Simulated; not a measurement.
## Al: single-point calculation

System: Al (12 atoms in the cell).
Method: DFT, PBE, plane waves, PAW, no spin polarisation.

The structure was built on a prototype by a generator; it need not be a known phase.

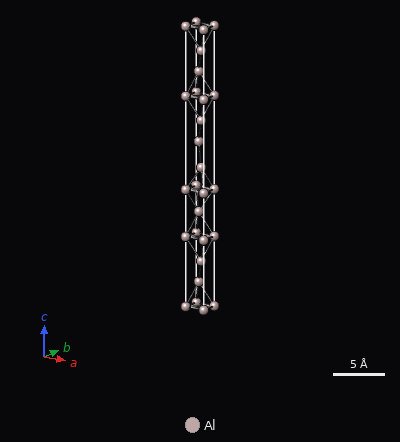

Figure 1. The input geometry (ball-and-stick view of the cell of the calculation, seen slightly off an axis). Near neighbours in the crystal (not all of them lie inside the picture): Al has 12 Al at 2.85 to 2.88 Å.

## Key numbers

```tsv
quantity	value
outcome	converged
space group (tolerance 0.01 Å)	P-3m1 (164)
electrons treated	36
free energy	−6449.9855 eV
Fermi energy	7.930 eV
gap on the k-point mesh	none (metallic)
pressure	−0.01 GPa
largest force (length of the vector)	0.001 eV/Å
hardware	1 thread of Intel Xeon @ 2.50GHz (Skylake/Cascade Lake), 189 GiB of memory available, shared host
wall time	4.7 min
peak memory	1.1 GiB
```

Settings chosen away from the usual ones: scf.algorithm set to direct_min.

## Input file
```yaml
crystal:
  lattice:
    - [2.8562264948, 0.0, 0.0]
    - [-1.4281132474, 2.4735647035, 0.0]
    - [0.0, 0.0, 28.0449565798]
  atoms:
    - { symbol: Al, position: [0.0, 0.0, -6.74249e-05] }
    - { symbol: Al, position: [0.3333333333, 0.6666666667, 0.0829914858] }
    - { symbol: Al, position: [0.6666666667, 0.3333333333, 0.1660742654] }
    - { symbol: Al, position: [0.0, 0.0, 0.2489554562] }
    - { symbol: Al, position: [0.3333333333, 0.6666666667, 0.3329695537] }
    - { symbol: Al, position: [0.0, 0.0, 0.4169146209] }
    - { symbol: Al, position: [0.6666666667, 0.3333333333, 0.4997520458] }
    - { symbol: Al, position: [0.3333333333, 0.6666666667, 0.583697113] }
    - { symbol: Al, position: [0.6666666667, 0.3333333333, 0.6677112105] }
    - { symbol: Al, position: [0.0, 0.0, 0.7505924013] }
    - { symbol: Al, position: [0.3333333333, 0.6666666667, 0.8336751808] }
    - { symbol: Al, position: [0.6666666667, 0.3333333333, 0.9167340915] }
basis:
  ecutwfc: 420
kpoints:
  mp_grid: { grid: [18, 18, 2] }
hamiltonian:
  xc: pbe
scf:
  occupations: { method: gaussian, width: 0.1 }
  algorithm: direct_min
output:
  forces: true
  eigenvalues: true
  stress: true
```

Launched with:
```bash
dft run input.yaml --threads 1 --pin off --max-ram 2560MiB --backend cpu --events-out ev --progress --plain --runs-dir out
```

## What the program printed
```
Engine: dft, x86_64-unknown-linux-gnu
Pseudopotentials: kind: paw
Pseudopotential: Al, paw, valence charge 3, recommended cutoff 420 eV (normal), Al.paw
Functional definition: PBE
  parameter kappa = 0.804
  parameter beta = 0.06672455060314922
  exchange = pbe_x(kappa = kappa, mu = beta*pi^2/3)
  correlation = pbe_c(beta = beta)
Crystal: 12 atoms, lattice volume = 198.139 Å³
Basis set: ecut = 420 eV, 3897 PW (Γ), exchange–correlation on 40×40×384 points (8 copies of the dense FFT grid, shifted against one another)
Bands: 30, of which v1, the nominal top of the filled ones, is band 18 counted from 1 (17 counted from 0)
Symmetry: 12 space group operations
Space group: P-3m1 (ITA 164), of the structure as read, at distance tolerance 5.8e-5 Å
k-points: 74 of 648
Non-local potential: Al, projectors of the file, l = 0: 2, l = 1: 2, l = 2: 1
PAW form: soft (Blöchl's): semilocal exchange-correlation on the pseudo side does not see the compensation charge
PAW one-centre angular grid: Al, 110 points (default); XC on 64 Gauss nodes
Initial density: superposition of atomic densities (neutral atoms: chi_scale 0, normalization atom), corrected by the library's trained network
Initial wavefunctions: pseudopotential atomic-orbital guess
Functional: x = pbe(κ = 0.804, μ = 0.2195149727645171), c = pbe(β = 0.06672455060314922)
SCF iter   1: F=—  HF=-6449.983281 eV  |F-HF|=—  |Δ(HF+E_count)|=         —  Δρ=9.73e-4  dr2=1.59e-1  ethr=1.77e-3  ⟨swp⟩=13.6  Hψ=15109  notcnv=16
preconditioner: auto → Kerker (q_TF=auto, 2.053 Å⁻¹)  [metal: Δε(μ)=0.011 eV  Ē_g=7.363 eV  σ=0.100 eV  W_gap=0.06  n_scr=18 (ndim 8)  ℏωp=15.8 eV  f_vac=0.000  D(μ)=5.71/eV (n_scr^D=20)]
SCF iter   2: F=—  HF=-6449.989815 eV  |F-HF|=—  |Δ(HF+E_count)|=   6.53e-3  Δρ=1.15e-3  dr2=1.14e-1  ethr=4.42e-4  ⟨swp⟩=5.0  Hψ=4701  notcnv=0  defer=92
iter 3 solved again at ethr=1.08e-5 eV; its pass at ethr=3.16e-4 eV (dr2=3.90e-3 eV) is discarded
SCF iter   3: F=—  HF=-6449.985660 eV  |F-HF|=—  |Δ(HF+E_count)|=   4.16e-3  Δρ=2.32e-4  dr2=4.56e-3  ethr=1.08e-5  ⟨swp⟩=3.9  Hψ=8647  notcnv=1  defer=55
SCF iter   4: F=—  HF=-6449.985502 eV  |F-HF|=—  |Δ(HF+E_count)|=   1.58e-4  Δρ=2.49e-5  dr2=1.33e-5  ethr=1.08e-5  ⟨swp⟩=2.5  Hψ=3851  notcnv=0  defer=43
SCF iter   5: F=—  HF=-6449.985505 eV  |F-HF|=—  |Δ(HF+E_count)|=   3.53e-6  Δρ=5.61e-6  dr2=9.36e-7  ethr=3.70e-8  ⟨swp⟩=4.8  Hψ=5043  notcnv=0  defer=21
SCF iter   6: F=-6449.985505 eV  HF=-6449.985505 eV  |F-HF|=5.16e-9  |Δ(HF+E_count)|=   2.54e-9  Δρ=6.88e-7  dr2=5.80e-9  ethr=2.60e-9  ⟨swp⟩=3.1  Hψ=3812  notcnv=0  defer=16
the search or the solves at the SCF's close seem to have found levels that the self-consistency loop had missed (the run counts 3). By its estimate they hold under 1e-12 electrons; where the run keeps them, the occupations were computed again with them
SCF 1 converged in 6 iterations: F = -6449.985505 eV  dr2 = 5.80e-9
  Residual-converged pass: ⟨swp⟩=3.8  Hψ=5306  notcnv=0  max |occ|·‖R‖ = 6.4e-6 eV (tolerance 6.7e-6 eV)  dr2=9.40e-9  dr2_onsite=8.46e-11  max |Δocc| = 1.9e-8
  greatest PAW one-centre occupation: 0.449 electrons in one spin orbital (limit 2), on the Al atom at site 7 (counted from 0), in its partial waves of l = 0
```

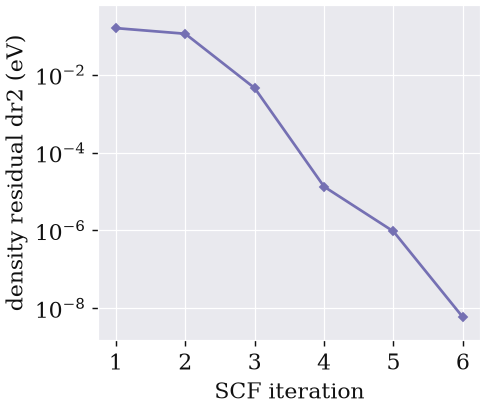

Figure 2. Convergence of the self-consistent field: density residual dr2 against the SCF iteration. The residual falls at every step.

```
SCF converged after 6 iterations
Stability not checked: this state was not tested for a lower state beside it, because a direct minimisation reached the state, and no test of it is asked (direct_minimisation; see scf.lower_state_search)
Free energy (F): -6449.985505 eV
Harris-Foulkes:  -6449.985505 eV  (|F-HF|=5.16e-9)
Internal energy: -6449.956578 eV  (E = F + TS)
E sigma→0 (E₀):  -6449.971042 eV
Entropy (-TS):   -0.028927 eV (-2.411 meV/atom)
Fermi energy:    7.929575 eV
--- Per-component energies (eV) ---
  E_band       = 126.676093
  E_kinetic    = 273.035853
  E_local      = 118.375763  (includes V_loc(G=0)·N_el)
  E_nonlocal   = 123.830092
  E_hartree    = 1.359855
  E_xc         = -476.711857
  E_vxc        = -347.388734  (∫ρ·V_xc dr)
  E_paw        = -5608.012865  (= ΣΔE_a)
  E_vpaw       = -43.896560  (= ΣTr[D̂ρ^β])
  E_aug_tail   = -0.000027  (compensation charges beyond the density's cutoff)
  E_ewald      = -881.833392
  E_smearing   = -0.028927  (= −TS)
  E_closure    = 0.000000  (closes the sum)
  Σ components = -6449.985505   (vs F -6449.985505, Δ=0.00e0)
--- Forces (eV/Å), atoms counted from 1 ---
  atom   1  Al    -0.00000000     0.00000000     0.00000585
  atom   2  Al     0.00000000     0.00000000    -0.00021908
  atom   3  Al     0.00000000     0.00000000     0.00066603
  atom   4  Al     0.00000000     0.00000000     0.00001056
  atom   5  Al     0.00000000     0.00000000    -0.00058141
  atom   6  Al     0.00000000     0.00000000    -0.00028821
  atom   7  Al     0.00000000    -0.00000000     0.00028821
  atom   8  Al     0.00000000    -0.00000000     0.00058141
  atom   9  Al     0.00000000     0.00000000    -0.00001056
  atom  10  Al     0.00000000    -0.00000000    -0.00066603
  atom  11  Al     0.00000000    -0.00000000     0.00021908
  atom  12  Al    -0.00000000     0.00000000    -0.00000585
  max |Σ_I F_I| component: 4.92e-18 eV/Å
--- Stress (GPa, compression-positive) ---
       -0.028676       0.000000      -0.000000
        0.000000      -0.028676       0.000000
       -0.000000       0.000000       0.031237
  P = ⅓ Tr σ = -0.0087 GPa (-0.087 kbar)
--- Band table (eV; the first three rows and the last of 74) ---
  k-point 0: bands = ["-3.1888", "-3.0015", "-2.9938", "-2.4500", "-2.4201", "-1.5052", "-1.5000", "-0.2190", "-0.1955", "1.4413", "1.4420", "3.3415", "3.5314", "5.7610", "5.7620", "8.3889", "8.4071", "11.3264", "11.3292", "14.5097", "14.5103", "17.8303", "17.8330", "18.6860", "18.6860", "18.6894", "18.6894", "18.8085", "18.8085", "18.8270"]
  k-point 1: bands = ["-3.1554", "-3.1245", "-2.7762", "-2.7505", "-2.0222", "-2.0068", "-0.9039", "-0.8957", "0.5626", "0.5851", "2.3842", "2.4034", "4.5508", "4.5726", "7.0318", "7.0509", "9.8245", "9.8319", "12.8908", "12.8920", "16.1637", "16.1723", "18.7040", "18.7040", "18.7110", "18.7110", "18.7446", "18.7446", "18.7581", "18.7581"]
  k-point 2: bands = ["-3.1142", "-2.9270", "-2.9193", "-2.3758", "-2.3459", "-1.4314", "-1.4262", "-0.1459", "-0.1224", "1.5134", "1.5142", "3.4105", "3.6044", "5.8304", "5.8314", "8.4553", "8.4737", "11.3868", "11.3899", "14.5484", "14.5573", "17.0283", "17.1734", "17.1878", "17.5649", "17.6134", "17.6410", "17.7659", "17.7816", "17.8235"]
  k-point 73: bands = ["4.6580", "4.6580", "4.6705", "4.7010", "4.7010", "4.7015", "5.0040", "5.0040", "5.0095", "5.0233", "5.0356", "5.0356", "5.5831", "5.5831", "5.7469", "5.7685", "5.8236", "5.8236", "6.5066", "6.5066", "6.6198", "6.6438", "7.0483", "7.0483", "8.2334", "8.2334", "8.6399", "8.6609", "8.7939", "8.7939"]
```

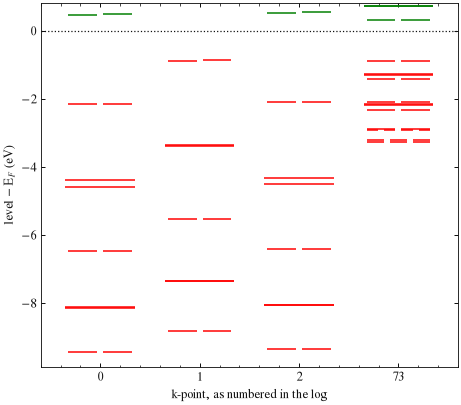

Figure 3. Kohn–Sham levels near the Fermi level (dotted) at the few k-points that the log prints; levels within 0.02 eV of each other stand side by side. The system is metallic on the full mesh.
